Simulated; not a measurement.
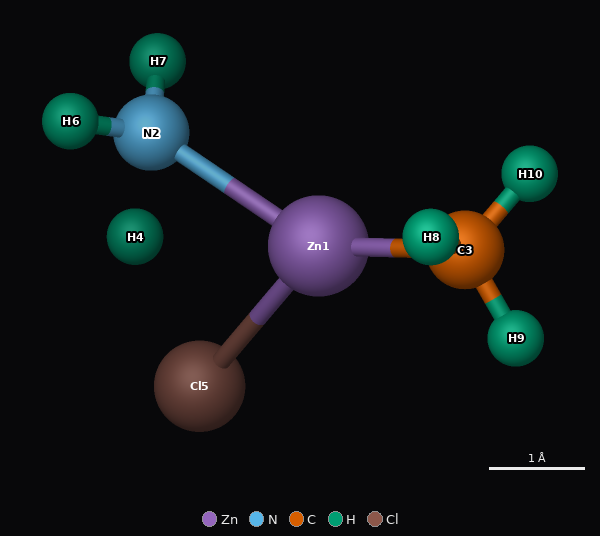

Fig. 1: The input geometry (ball-and-stick view, seen at a tilt; atoms are numbered from 1 in the order of the input). Sticks mark near contacts.

## Run report: CH$_{6}$ClNZn, geometry relaxation (part 1 of 2)

System: CH$_{6}$ClNZn.
Method: RHF/def2-mTZVP.

The input holds or restrains some coordinates. It belongs to a series of runs on one base structure; here: pulled along the bonds that form and break, towards end B. Figures and captions count atoms from 1; the log counts them from 0 in places.

## Input file
```yaml
crystal:
  periodic: [false, false, false]
  atoms:
    - { symbol: Zn, position_ang: [0.214, -0.0459, 0.2995] }
    - { symbol: "N", position_ang: [-0.9521, 1.3047, -1.0791] }
    - { symbol: C, position_ang: [0.6444, -1.9521, 0.7492] }
    - { symbol: H, position_ang: [-0.2939, 2.2209, -0.3686] }
    - { symbol: Cl, position_ang: [0.8754, 2.4071, 0.929] }
    - { symbol: H, position_ang: [-0.7166, 1.487, -2.0451] }
    - { symbol: H, position_ang: [-1.9317, 1.5197, -0.9527] }
    - { symbol: H, position_ang: [1.0321, -2.4456, -0.1338] }
    - { symbol: H, position_ang: [1.3816, -2.0244, 1.539] }
    - { symbol: H, position_ang: [-0.2533, -2.4713, 1.0626] }
basis:
  gaussian: { orbitals: def2-mTZVP }
hamiltonian:
  xc: hf
relax:
  f_tol: 0.15
  max_steps: 25
  restrain:
    - { distance: [0, 4], at: 2.24, k: 30.0 }
    - { distance: [3, 1], at: 1.02, k: 30.0 }
    - { distance: [0, 1], at: 3.23, k: 30.0 }
    - { distance: [3, 4], at: 2.63, k: 30.0 }
output:
  orbitals: {}
```

Run on 2 threads of AMD EPYC (Zen 5), 16 GiB of memory available, shared host.

Launch command:
```bash
dft run input.yaml --threads 2 --pin off --max-ram 3072MiB --backend cpu --events-out ev --progress --plain --runs-dir out
```

## What the program printed
```
The last accepted step is kept in [file] (removed where the run ends without a failure and the disk answers)
Engine: dft, x86_64-unknown-linux-gnu
Functional definition: HF
  exchange = exact_x
  correlation = 0
1149 factors; integrals over basis functions are off by at most 6.1e-4 eV
mean field evaluation 1: about -63484.6746 eV, gradient 3.8e1 eV
mean field evaluation 2: about -63484.9445 eV, gradient 3.9e1 eV
mean field evaluation 4: about -63488.2291 eV, gradient 5.7e0 eV
mean field evaluation 8: about -63488.2848 eV, gradient 5.6e-1 eV
mean field -63488.28573801 eV, -2333.1514669660 hartree, gradient 7.3e-5 eV, S^2 0.000000; 0 other end points of the search recorded, 0 dependent functions left out
the calculation of the forces begins
reference -63488.28573801 eV, -2333.1514669660 hartree; 33, 33 occupied and 78, 78 virtual orbitals, 1149 factors
relax step   1: F+E_penalty+E_count = -63488.28573801 eV  Δ(F+E_penalty+E_count) = +0.000e0 eV  max|allowed force component| = 2.972e0 eV/Å  E_restraint = 29.31344740 eV  max|allowed force component, restraints' pulls added| = 2.684e1 eV/Å  Δτ_max = 0.0000 Å  (40 SCF iters, accepted)
  distance Zn 0 - Cl 4 = 2.6174 Å
  distance H 3 - N 1 = 1.3332 Å
  distance Zn 0 - N 1 = 2.2549 Å
  distance H 3 - Cl 4 = 1.7566 Å
these checks for a lower state are left out or cut short: starts, cluster_reference, orbital_swaps, neighbouring_geometries, increment
1149 factors; integrals over basis functions are off by at most 5.9e-4 eV
mean field evaluation 16: about -63489.0818 eV, gradient 1.5e0 eV
mean field -63489.08941098 eV, -2333.1810014030 hartree, gradient 1.9e-5 eV, S^2 0.000000; 0 other end points of the search recorded, 0 dependent functions left out
the calculation of the forces begins
reference -63489.08941098 eV, -2333.1810014030 hartree; 33, 33 occupied and 78, 78 virtual orbitals, 1149 factors
relax step   2: F+E_penalty+E_count = -63489.08941098 eV  Δ(F+E_penalty+E_count) = -8.037e-1 eV  max|allowed force component| = 4.478e0 eV/Å  E_restraint = 13.32123713 eV  max|allowed force component, restraints' pulls added| = 1.711e1 eV/Å  Δτ_max = 0.1950 Å  (37 SCF iters, accepted)
  distance Zn 0 - Cl 4 = 2.5357 Å
  distance H 3 - N 1 = 1.1378 Å
  distance Zn 0 - N 1 = 2.5416 Å
  distance H 3 - Cl 4 = 2.0707 Å
these checks for a lower state are left out or cut short: starts, cluster_reference, orbital_swaps, neighbouring_geometries, increment
1149 factors; integrals over basis functions are off by at most 5.9e-4 eV
mean field -63489.39791084 eV, -2333.1923385638 hartree, gradient 1.8e-5 eV, S^2 0.000000; 0 other end points of the search recorded, 0 dependent functions left out
the calculation of the forces begins
reference -63489.39791084 eV, -2333.1923385638 hartree; 33, 33 occupied and 78, 78 virtual orbitals, 1149 factors
relax step   3: F+E_penalty+E_count = -63489.39791084 eV  Δ(F+E_penalty+E_count) = -3.085e-1 eV  max|allowed force component| = 2.604e0 eV/Å  E_restraint = 4.08594526 eV  max|allowed force component, restraints' pulls added| = 8.776e0 eV/Å  Δτ_max = 0.1949 Å  (37 SCF iters, accepted)
  distance Zn 0 - Cl 4 = 2.4070 Å
  distance H 3 - N 1 = 0.9803 Å
  distance Zn 0 - N 1 = 2.8139 Å
  distance H 3 - Cl 4 = 2.3659 Å
these checks for a lower state are left out or cut short: starts, cluster_reference, orbital_swaps, neighbouring_geometries, increment
1149 factors; integrals over basis functions are off by at most 6.0e-4 eV
mean field evaluation 32: about -63488.9366 eV, gradient 5.7e0 eV
mean field -63489.42749198 eV, -2333.1934256508 hartree, gradient 1.7e-5 eV, S^2 0.000000; 0 other end points of the search recorded, 0 dependent functions left out
the calculation of the forces begins
reference -63489.42749198 eV, -2333.1934256508 hartree; 33, 33 occupied and 78, 78 virtual orbitals, 1149 factors
relax step   4: F+E_penalty+E_count = -63489.42749198 eV  Δ(F+E_penalty+E_count) = -2.958e-2 eV  max|allowed force component| = 2.564e0 eV/Å  E_restraint = 0.43488058 eV  max|allowed force component, restraints' pulls added| = 2.836e0 eV/Å  Δτ_max = 0.1916 Å  (38 SCF iters, accepted)
  distance Zn 0 - Cl 4 = 2.2710 Å
  distance H 3 - N 1 = 1.0098 Å
  distance Zn 0 - N 1 = 3.0775 Å
  distance H 3 - Cl 4 = 2.5616 Å
these checks for a lower state are left out or cut short: starts, cluster_reference, orbital_swaps, neighbouring_geometries, increment
1149 factors; integrals over basis functions are off by at most 6.3e-4 eV
mean field -63489.55299655 eV, -2333.1980378584 hartree, gradient 1.6e-5 eV, S^2 0.000000; 0 other end points of the search recorded, 0 dependent functions left out
the calculation of the forces begins
reference -63489.55299655 eV, -2333.1980378584 hartree; 33, 33 occupied and 78, 78 virtual orbitals, 1149 factors
relax step   5: F+E_penalty+E_count = -63489.55299655 eV  Δ(F+E_penalty+E_count) = -1.255e-1 eV  max|allowed force component| = 1.839e0 eV/Å  E_restraint = 0.02557919 eV  max|allowed force component, restraints' pulls added| = 1.839e0 eV/Å  Δτ_max = 0.1956 Å  (37 SCF iters, accepted)
  distance Zn 0 - Cl 4 = 2.2223 Å
  distance H 3 - N 1 = 1.0060 Å
  distance Zn 0 - N 1 = 3.1974 Å
  distance H 3 - Cl 4 = 2.6417 Å
these checks for a lower state are left out or cut short: starts, cluster_reference, orbital_swaps, neighbouring_geometries, increment
1149 factors; integrals over basis functions are off by at most 6.4e-4 eV
mean field -63489.79631484 eV, -2333.2069796407 hartree, gradient 1.6e-5 eV, S^2 0.000000; 0 other end points of the search recorded, 0 dependent functions left out
the calculation of the forces begins
reference -63489.79631484 eV, -2333.2069796407 hartree; 33, 33 occupied and 78, 78 virtual orbitals, 1149 factors
relax step   6: F+E_penalty+E_count = -63489.79631484 eV  Δ(F+E_penalty+E_count) = -2.433e-1 eV  max|allowed force component| = 5.232e-1 eV/Å  E_restraint = 0.00793790 eV  max|allowed force component, restraints' pulls added| = 2.592e-1 eV/Å  Δτ_max = 0.2000 Å  (37 SCF iters, accepted)
  distance Zn 0 - Cl 4 = 2.2250 Å
  distance H 3 - N 1 = 1.0106 Å
  distance Zn 0 - N 1 = 3.2186 Å
  distance H 3 - Cl 4 = 2.6394 Å
these checks for a lower state are left out or cut short: starts, cluster_reference, orbital_swaps, neighbouring_geometries, increment
1149 factors; integrals over basis functions are off by at most 6.5e-4 eV
mean field evaluation 64: about -63489.8176 eV, gradient 1.5e-5 eV
mean field -63489.81761353 eV, -2333.2077623531 hartree, gradient 1.7e-5 eV, S^2 0.000000; 0 other end points of the search recorded, 0 dependent functions left out
the calculation of the forces begins
reference -63489.81761353 eV, -2333.2077623531 hartree; 33, 33 occupied and 78, 78 virtual orbitals, 1149 factors
relax step   7: F+E_penalty+E_count = -63489.81761353 eV  Δ(F+E_penalty+E_count) = -2.130e-2 eV  max|allowed force component| = 6.180e-1 eV/Å  E_restraint = 0.00712127 eV  max|allowed force component, restraints' pulls added| = 3.643e-2 eV/Å  Δτ_max = 0.0968 Å  (38 SCF iters, accepted)
```

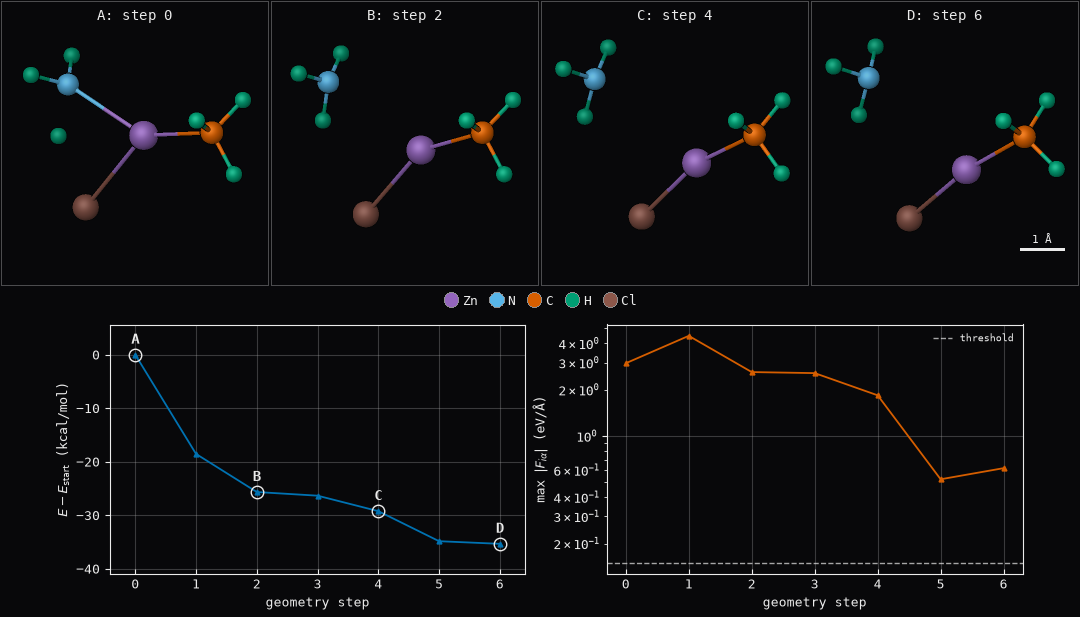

Fig. 2: Frames of the restrained relaxation (ball-and-stick view, seen at a tilt) above the curves, on which the letters mark them (the first geometry is step 0 here and step 1 in the log).

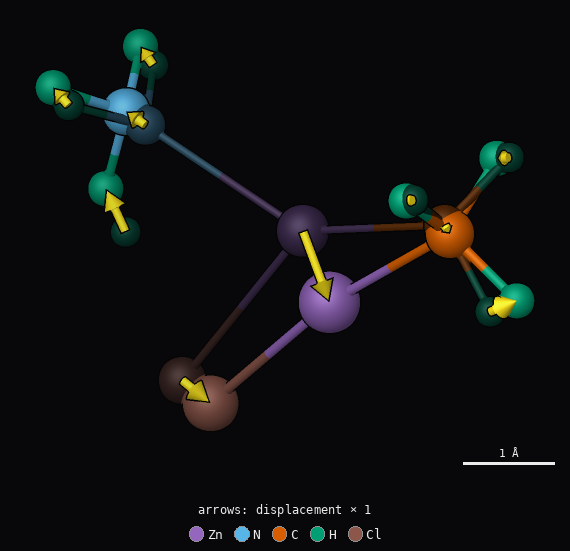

Fig. 3: Start (faint) and end (solid) with the displacements as yellow arrows, at true length (ball-and-stick view, seen at a tilt). The two geometries are laid on each other by the best rigid fit. After 6 geometry steps the energy has fallen by 35.3 kcal/mol. Largest force component: 3 eV/Å at the start, 0.62 eV/Å at the end. The largest move after the best rigid fit is that of Zn1, 0.84 Å. Largest moves by element: Zn 0.84 Å, H 0.53 Å, Cl 0.42 Å, N 0.28 Å, C 0.12 Å. Distances before and after: Zn1–N2 2.255 → 3.221 Å, Zn1–Cl5 2.617 → 2.225 Å, N2–H4 1.333 → 1.010 Å, Zn1–C3 2.005 → 1.984 Å. New bonds form: N2–H4 (1.33 → 1.01 Å). Bonds break: Zn1–N2 (2.25 → 3.22 Å). Among the angles that change: C3–Zn1–Cl5 141.5° → 171.6°. (Atoms are counted from 1 in the order of the input.)

```
  distance Zn 0 - Cl 4 = 2.2246 Å
  distance H 3 - N 1 = 1.0102 Å
  distance Zn 0 - N 1 = 3.2206 Å
  distance H 3 - Cl 4 = 2.6373 Å
1149 factors; integrals over basis functions are off by at most 6.5e-4 eV
mean field -63489.81761353 eV, -2333.2077623531 hartree, gradient 1.7e-5 eV, S^2 0.000000; 1 other end points of the search recorded, 0 dependent functions left out
the calculation of the forces begins
reference -63489.81761353 eV, -2333.2077623531 hartree; 33, 33 occupied and 78, 78 virtual orbitals, 1149 factors
Total energy: -63489.81761353 eV, -2333.2077623531 hartree
Atom 0 at     0.812067     0.007253     0.888455 Å, force    -0.110655     0.617959    -0.128611 eV/Å
Atom 1 at    -1.097758     1.470619    -1.252375 Å, force     0.312351     0.083787     0.358384 eV/Å
Atom 2 at     0.722610    -1.973481     0.828300 Å, force    -0.028369     0.022479    -0.010733 eV/Å
Atom 3 at    -0.660019     2.227050    -0.745662 Å, force    -0.257508    -0.224773    -0.301829 eV/Å
Atom 4 at     1.105753     2.188391     1.212871 Å, force     0.071078    -0.488035     0.075474 eV/Å
```

Run time: the run behind this (10 atoms in its input) needed 6 s of wall time on 2 threads of AMD EPYC 9R45 (Zen 5). The machine was shared, so the time is rough. The program was a development build.
